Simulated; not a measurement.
# Relaxation around Cl on the As site in BAs

Cl on the As site in BAs, a crystal with space group F4̄3m: neutral, in a supercell of 54 atoms whose total spin moment was set to 2 μB. The atoms were relaxed with r²SCAN.

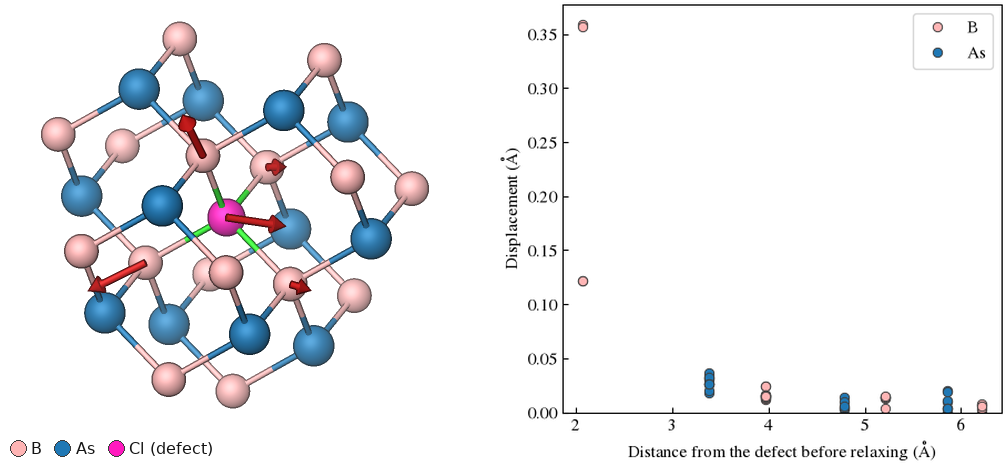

Left: the surroundings of the defect before relaxing, with arrows 4 times as long as the displacements. Right: how far each other atom moves.

The nearest neighbours of the Cl atom are four B. Some of them move toward it and others away: B from 2.07 Å to 1.97–2.65 Å. Cl itself leaves the site's centre by 0.34 Å. The largest displacement of another atom is 0.36 Å; beyond 5.1 Å, half the shortest distance between a defect and its periodic image, no atom moves by more than 0.03 Å.

Run time: 22 min on 4 threads of Arm Neoverse V1, shared host (relaxation of atoms, r2SCAN, spin-polarised, B27As26Cl, 54 atoms, k-mesh 2×2×2, cutoff 500 eV).
